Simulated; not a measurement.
# Run report: WNH₆F₃, nudged elastic band

WNH₆F₃, computed with RHF/def2-SVP.

The run did not end well. One setting was made poor on purpose. It belongs to a series of runs on one base structure; here: an input spoilt on purpose.

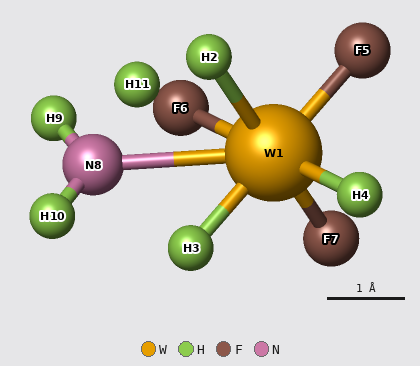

**Figure 1.** The input geometry (ball-and-stick view, seen at a tilt; atoms are numbered from 1 in the order of the input). Sticks mark near contacts.

Input file
```yaml
crystal:
  periodic: [false, false, false]
  atoms:
    - { symbol: W, position_ang: [0.0, 0.0, 0.0] }
    - { symbol: H, position_ang: [0.0, 0.0, 2.07] }
    - { symbol: H, position_ang: [1.72, 0.0, 0.0] }
    - { symbol: H, position_ang: [0.0, 1.72, 0.0] }
    - { symbol: F, position_ang: [-1.85, 0.0, 0.0] }
    - { symbol: F, position_ang: [0.0, -1.85, 0.0] }
    - { symbol: F, position_ang: [0.0, 0.0, -1.85] }
    - { symbol: "N", position_ang: [1.5589, -1.6343, 0.7505] }
    - { symbol: H, position_ang: [1.2569, -2.6447, 0.8582] }
    - { symbol: H, position_ang: [2.5551, -1.3519, 0.977] }
    - { symbol: H, position_ang: [0.7487, -0.785, 1.9573] }
basis:
  gaussian: { orbitals: def2-SVP }
hamiltonian:
  xc: hf
neb:
  order_check: false
  images: 5
  f_tol: 0.05
  max_iterations: 8
  final_atoms:
    - { symbol: W, position_ang: [0.0, 0.0, 0.0] }
    - { symbol: H, position_ang: [0.0, 0.0, 2.07] }
    - { symbol: H, position_ang: [1.72, 0.0, 0.0] }
    - { symbol: H, position_ang: [0.0, 1.72, 0.0] }
    - { symbol: F, position_ang: [-1.85, 0.0, 0.0] }
    - { symbol: F, position_ang: [0.0, -1.85, 0.0] }
    - { symbol: F, position_ang: [0.0, 0.0, -1.85] }
    - { symbol: "N", position_ang: [1.5589, -1.6343, 0.7505] }
    - { symbol: H, position_ang: [1.2569, -2.6447, 0.8582] }
    - { symbol: H, position_ang: [2.5551, -1.3519, 0.977] }
    - { symbol: H, position_ang: [6.7487, 5.215, 7.9573] }
  initial_path: idpp
```

Machine: 2 threads of Arm Neoverse N1, 24 GiB of memory available, shared host.

Launched with:
```bash
dft run input.yaml --threads 2 --pin off --max-ram 3072MiB --backend cpu --events-out ev --progress --plain --runs-dir out
```

Output
```
Engine: dft, aarch64-unknown-linux-gnu
Functional definition: HF
  exchange = exact_x
  correlation = 0
1267 factors; integrals over basis functions are off by at most 3.5e-4 eV
mean field evaluation 1: about -11471.8545 eV, gradient 7.2e1 eV
mean field evaluation 2: about -11472.1559 eV, gradient 7.2e1 eV
mean field evaluation 4: about -11482.6484 eV, gradient 1.9e1 eV
mean field evaluation 8: about -11483.6277 eV, gradient 1.3e0 eV
mean field evaluation 16: about -11483.7142 eV, gradient 1.6e-2 eV
mean field evaluation 32: about -11474.7103 eV, gradient 5.3e1 eV
mean field evaluation 64: about -11480.8001 eV, gradient 2.0e0 eV
mean field evaluation 96: about -11483.7119 eV, gradient 2.4e-1 eV
mean field -11483.71418412 eV, -422.0187123252 hartree, gradient 1.7e-5 eV, S^2 0.000000; 1 other end points of the search recorded, 0 dependent functions left out
the calculation of the forces begins
reference -11483.71418412 eV, -422.0187123252 hartree; 27, 27 occupied and 91, 91 virtual orbitals, 1267 factors
1257 factors; integrals over basis functions are off by at most 5.3e-4 eV
mean field evaluation 128: about -11458.6013 eV, gradient 4.1e1 eV
mean field evaluation 160: about -11466.4025 eV, gradient 1.5e1 eV
mean field evaluation 192: about -11452.1751 eV, gradient 4.8e1 eV
mean field evaluation 224: about -11468.6898 eV, gradient 3.7e0 eV
mean field evaluation 256: about -11466.6379 eV, gradient 1.4e1 eV
mean field evaluation 288: about -11469.1247 eV, gradient 6.6e0 eV
mean field evaluation 320: about -11469.6961 eV, gradient 2.4e1 eV
mean field -11475.92800037 eV, -421.7325753503 hartree, gradient 2.4e-5 eV, S^2 0.000000; 3 other end points of the search recorded, 0 dependent functions left out
[... from here on the field's lines of each further geometry are left out, up to the last ...]
WARN: NEB end point (image 0): max|allowed force component| = 1.246e1 eV/Å (the criterion of neb.relax_end_points is 1.000e-2). That is over neb.f_tol: it is no minimum, so the barrier can be far off. Relax it first
WARN: NEB end point (image 6): max|allowed force component| = 8.934e0 eV/Å (the criterion of neb.relax_end_points is 1.000e-2). That is over neb.f_tol: it is no minimum, so the barrier can be far off. Relax it first
NEB iter   1: max|band force component| = 1.040e1 eV/Å  barrier→ = 7.7862 eV  barrier← = 0.0000 eV  Δτ_max = 0.2000 Å  (2356 SCF iters)
NEB iter   2: max|band force component| = 5.247e0 eV/Å  barrier→ = 7.7862 eV  barrier← = 0.0000 eV  Δτ_max = 0.2000 Å  (564 SCF iters)
the calculation of the forces begins
reference -11485.04880076 eV, -422.0677585823 hartree; 27, 27 occupied and 91, 91 virtual orbitals, 1267 factors
these checks for a lower state are left out or cut short: starts, cluster_reference, orbital_swaps, neighbouring_geometries, increment
1257 factors; integrals over basis functions are off by at most 8.7e-4 eV
mean field evaluation 1408: about -11480.1371 eV, gradient 1.8e2 eV
```

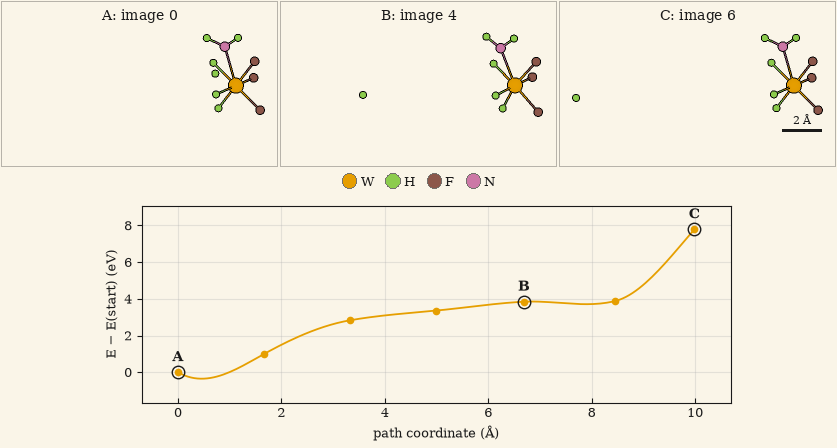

**Figure 2.** Images of the last band (counted from 0; ball-and-stick, seen at a tilt) above the energy along the path; the line is a cubic interpolation that uses the forces. No image lies above both ends; the end is 7.786 eV above the start. The path is 9.99 Å long. The band had not converged after 2 iterations. The end points carry forces over 0.1 eV/Å, so they aren't fully relaxed minima and the barriers are approximate.

```
mean field -11482.38956005 eV, -421.9700332888 hartree, gradient 2.5e-5 eV, S^2 0.000000; 1 other end points of the search recorded, 0 dependent functions left out
the calculation of the forces begins
reference -11482.38956005 eV, -421.9700332888 hartree; 27, 27 occupied and 91, 91 virtual orbitals, 1257 factors
these checks for a lower state are left out or cut short: starts, cluster_reference, orbital_swaps, neighbouring_geometries, increment
Unfinished report: {"positions_ang":[[-0.556175230140701,-0.4208332257018862,-0.5188342007555571],[-0.5258928524745777,-0.5808236093783767,1.5447515267425604],[1.1617880754639909,-0.49846574098151897,-0.5500635646164687],[-0.4763695545721458,1.292263516907794,-0.3871884465241765],[-2.4039845995410967,-0.33733313659297876,-0.4852444779981814],[-0.6420127300254844,-2.263408210485554,-0.6604299247834955],[-0.5832391908568018,-0.2778466509185492,-2.363101638374648],[0.9360287171101142,-2.176941339712004,0.07594947564865615],[0.5890806896109898,-3.17797938934373,0.11146481605215608],[1.947465577037862,-1.958144622012443,0.3052744082299083],[6.542911098387853,3.8536124082192478,7.690422026379247]],"mean_field":{"relativity":"none","state":{"energy":{"ev":-11475.928000372018,"hartree":-421.7325753502914},"converged":true,"gradient_ev":0.000023740018346684974,"stability":{"kind":"minimum","curvature_ev":3.373768899203438},"curvature_floor_ev":0.00030000000000000003,"spin_squared":-4.618527782440651e-14},"others":[{"energy":{"ev":-11475.927992570818,"hartree":-421.7325750636026},"converged":true,"gradient_ev":0.000026877647743377067,"stability":{"kind":"minimum","curvature_ev":3.3241709028774435},"curvature_floor_ev":0.00030000000000000003,"spin_squared":-5.3290705182007514e-14},{"energy":{"ev":-11475.918429934774,"hartree":-421.7322236432098},"converged":false,"gradient_ev":1.6984640253881391,"stability":{"kind":"undecided","curvature_ev":null},"curvature_floor_ev":null,"spin_squared":2.1316282072803006e-14},{"energy":{"ev":-11475.870368646973,"hartree":-421.7304574234602},"converged":false,"gradient_ev":2.403005180051432,"stability":{"kind":"undecided","curvature_ev":null},"curvature_floor_ev":null,"spin_squared":1.4210854715202004e-14}],"fillings":{"estimated":230,"unestimated":0,"tried":2,"untried":29,"excluded_magnetic_sites":0},"n_dropped_functions":0,"n_trapped_functions":0,"passes":{"evaluations":232,"products":191},"factors":{"origin":"Cholesky decomposition","count":1257,"bound_ev":0.0005315088356060793},"gradient_stop_ev":0.00009,"reference_kind":"stationary","symmetry":{"irreps":["A"],"axes":[[0.9583852011312709,-0.08250756705865986,-0.27329527553661453],[0.011408488778442555,0.9676289381334703,-0.25211918703360237],[0.2852501579953383,0.23850941169009068,0.9283025411464093]],"occupied":[{"A":27},{"A":27}]},"held":{"pivots":1257,"left_out":10,"joined":0},"density_repulsion":{"missed_ev":0.000016677077693535687,"excess_ev":2.049758433497817e-7,"most_excess_ev":0.0001458,"are_drawn_again":false,"n_first_factors":1257,"energy_change_ev":0.0,"n_dropped_ends":0}},"factors":{"origin":"Cholesky decomposition","count":1257,"bound_ev":0.0005315088356060793},"n_frozen":0,"n_occupied":[27,27],"n_virtual":[91,91],"reference":{"ev":-11475.928000372018,"hartree":-421.7325753502914},"total":{"ev":-11475.928000372018,"hartree":-421.7325753502914},"forces_ev_per_angstrom":[[1.8524707140133914,-2.2009970444429814,4.257590570446901],[-0.2683148584583166,1.0750243143645735,-2.8627562498932435],[0.6926795374160886,1.3340479514691637,-0.6125910194109768],[0.13041213569717852,0.07578186792163676,0.17602433717786564],[-0.57560439987754,0.7126688298259825,0.22593526236808842],[-8.93420873007272,-3.6639119520231933,-4.961530282099917],[0.3641553143212409,0.4013025448747284,-0.10544911023427744],[6.756014633060765,0.7216963184313626,5.343929676217445],[1.450521695278232,2.385096734155247,-0.3653402626629328],[-1.4385415512955633,-0.814402561763805,-1.057012933603882],[-0.029584490083998525,-0.02630700281361046,-0.03879998830085673]],"charge_distribution":{"dipole_moment_e_ang":[0.9861101571614918,-0.23686490571027874,0.4596005236745573],"mulliken_charges_e":[1.96823466079082,-0.23542709058066746,-0.20085764701385056,-0.2703458996189758,-0.45961528755021064,-0.4810758528911112,-0.4583656637097633,-0.3271640064555239,0.24479274127876383,0.1758022368566522,0.04402180889383922],"lowdin_charges_e":[0.11168804130397447,-0.11154672624157969,-0.0531243295202779,-0.1362744616304381,-0.028066094476301373,-0.029354965906444264,-0.028878144249629756,0.15073196154203838,0.05789375863533075,0.02290909837214339,0.04402186217112691]},"n_threads":2,"memory_gib":2.556818182580173,"seconds":{"hamiltonian":9.911496041,"orbitals":0.0,"second_order":0.0,"solver_start":0.0,"cycles":0.0,"cycle":0.0,"perturbative":0.0,"full_ci_increment":0.0,"forces":0.0}}
this run last wrote the band of iteration 2 to [file]
Error: SIGTERM received: run cancelled behind 1417 evaluations of the mean field
```

The last band as extended XYZ (Å, eV, eV/Å)
```
11
Properties=species:S:1:pos:R:3:forces:R:3 image=0 energy=-11483.71418
W     0.0000    0.0000    0.0000    5.8909  -4.2920   0.2024
H     0.0000    0.0000    2.0700    1.0001  -1.0593  -0.6547
H     1.7200    0.0000    0.0000    0.1326   2.6793  -0.5217
H     0.0000    1.7200    0.0000   -0.1567   0.3559   0.5310
F    -1.8500    0.0000    0.0000   -1.3929   1.0893   0.4763
F     0.0000   -1.8500    0.0000  -12.4629  -5.1043  -5.0360
F     0.0000    0.0000   -1.8500    0.3030   0.1156   1.2643
N     1.5589   -1.6343    0.7505    7.7325   4.1862   5.5882
H     1.2569   -2.6447    0.8582    1.2014   2.5216  -0.3589
H     2.5551   -1.3519    0.9770   -1.6589  -1.2414   0.1134
H     0.7487   -0.7850    1.9573   -0.5889   0.7491  -1.6044
11
Properties=species:S:1:pos:R:3:forces:R:3 image=1 energy=-11482.70886
W    -0.0229   -0.0845    0.0929    1.4670  -1.7963  -0.4358
H    -0.2196    0.0079    1.7454   -0.2338   0.8433   1.4061
H     1.6443    0.0954   -0.0819    0.2275   2.4659  -0.4692
H    -0.1400    1.6361    0.1169    0.7041   0.0316   0.4358
F    -1.8813    0.2228   -0.0488    0.1912  -0.0618   0.2599
F    -0.2317   -1.9077   -0.1447   -5.1701  -3.0007  -2.0209
F    -0.0253    0.1431   -1.7547    0.2638   0.3555  -0.8674
N     1.6008   -1.6111    0.6563    2.6198   0.9877   2.7148
H     1.2904   -2.5668    0.4888    0.0701   0.4465   0.5311
H     2.5988   -1.5890    0.4270   -0.4301   0.4278   0.6741
H     1.3761   -0.8922    3.2658    0.2904  -0.6994  -2.2284
11
Properties=species:S:1:pos:R:3:forces:R:3 image=2 energy=-11480.88657
W    -0.0984   -0.1426   -0.0305    1.8586  -2.8667   0.4369
H    -0.2135   -0.1687    1.6533   -0.1314   0.8653   0.9556
H     1.6043    0.0421   -0.2466   -0.1608   1.4831  -0.0257
H    -0.0765    1.5479    0.0773    0.4592   0.4678   0.2893
F    -1.9418    0.2076   -0.0828    0.1370   0.1147   0.1487
F    -0.3313   -1.9665   -0.3706   -4.9013  -2.2132  -2.4012
F    -0.0639    0.1145   -1.8698    0.0622   0.5390  -1.0394
N     1.4438   -1.7484    0.5341    2.9698   0.9113   1.4425
H     1.1357   -2.6978    0.3209    0.1874   0.6935   0.2961
H     2.4438   -1.6954    0.3385   -0.3930   0.2118   0.4133
H     2.0874   -0.0387    4.4392   -0.0876  -0.2065  -0.5159
11
Properties=species:S:1:pos:R:3:forces:R:3 image=3 energy=-11480.35507
W    -0.1938   -0.2317   -0.1465    1.6139  -2.5685   0.5823
H    -0.2525   -0.2436    1.5862   -0.1255   0.9830   0.2302
H     1.5249   -0.1012   -0.3291   -0.0458   1.4785  -0.2534
H    -0.2142    1.4852   -0.1308    0.6354   0.0520   0.3232
F    -2.0337    0.1219   -0.2417    0.0708  -0.0494   0.4015
F    -0.4341   -2.0425   -0.5275   -4.8962  -2.0856  -2.6339
F    -0.1593    0.0456   -2.0024    0.2991   0.3176  -0.3628
N     1.3183   -1.8166    0.4252    2.7534   1.3581   1.6260
H     0.9953   -2.7655    0.2566    0.3380   0.5661  -0.0948
H     2.3350   -1.7583    0.3592   -0.5657   0.0191   0.3636
H     3.1036    0.7608    5.5137   -0.0773  -0.0709  -0.1821
11
Properties=species:S:1:pos:R:3:forces:R:3 image=4 energy=-11479.87126
W    -0.3092   -0.3076   -0.2361    0.7061  -3.1711   1.1231
H    -0.3410   -0.3237    1.4991    0.0024   1.0800   0.2557
H     1.3951   -0.2684   -0.4036    0.6726   1.3920  -0.3043
H    -0.3382    1.4088   -0.2618    0.6601   0.0796   0.3631
F    -2.1527    0.0242   -0.3236    0.0825  -0.0006   0.3504
F    -0.5467   -2.1151   -0.6416   -5.1120  -1.9360  -2.7586
F    -0.2058   -0.0301   -2.0716    0.3106   0.4047  -0.9288
N     1.2026   -1.9107    0.2923    2.9090   1.9161   2.0927
H     0.8791   -2.8562    0.1241    0.3942   0.4733  -0.3985
H     2.2182   -1.8232    0.2894   -0.5733  -0.1949   0.2999
H     4.1881    1.6560    6.4963   -0.0520  -0.0430  -0.0948
11
Properties=species:S:1:pos:R:3:forces:R:3 image=5 energy=-11479.84153
W    -0.4164   -0.4060   -0.3242    2.1351  -3.0488   0.9346
H    -0.4726   -0.4436    1.4199   -0.0371   0.9685   0.1638
H     1.3007   -0.2181   -0.5378   -0.2564   1.4384   0.0435
H    -0.4256    1.3047   -0.3234    0.4274   0.1639   0.3133
F    -2.2691   -0.1137   -0.4296    0.1764   0.1849   0.3593
F    -0.6595   -2.2118   -0.7247   -5.2646  -2.1171  -2.8593
F    -0.3368   -0.1422   -2.1656    0.1717   0.4013  -0.8668
N     1.0788   -2.0231    0.2103    2.3728   1.3254   1.7616
H     0.7152   -2.9661    0.0676    0.6317   0.7149   0.0173
H     2.0931   -1.9823    0.2057   -0.3192   0.0013   0.1905
H     5.3819    2.6563    7.3648   -0.0378  -0.0329  -0.0577
11
Properties=species:S:1:pos:R:3:forces:R:3 image=6 energy=-11475.92800
W    -0.5562   -0.4208   -0.5188    1.8525  -2.2010   4.2576
H    -0.5259   -0.5808    1.5448   -0.2683   1.0750  -2.8628
H     1.1618   -0.4985   -0.5501    0.6927   1.3340  -0.6126
H    -0.4764    1.2923   -0.3872    0.1304   0.0758   0.1760
F    -2.4040   -0.3373   -0.4852   -0.5756   0.7127   0.2259
F    -0.6420   -2.2634   -0.6604   -8.9342  -3.6639  -4.9615
F    -0.5832   -0.2778   -2.3631    0.3642   0.4013  -0.1054
N     0.9360   -2.1769    0.0759    6.7560   0.7217   5.3439
H     0.5891   -3.1780    0.1115    1.4505   2.3851  -0.3653
H     1.9475   -1.9581    0.3053   -1.4385  -0.8144  -1.0570
H     6.5429    3.8536    7.6904   -0.0296  -0.0263  -0.0388
```

Outcome

| quantity | value |
| --- | --- |
| outcome | stopped at the time limit |
| highest image above the start (band not converged) | 7.786 eV |
| highest image above the end | 0.000 eV |
| wall time | 90 s (CPU time 2.9 min) |
| peak memory | 0.33 GiB |

The run was cut off by its time limit, so the output is incomplete. A deliberately poor setting: bad input.
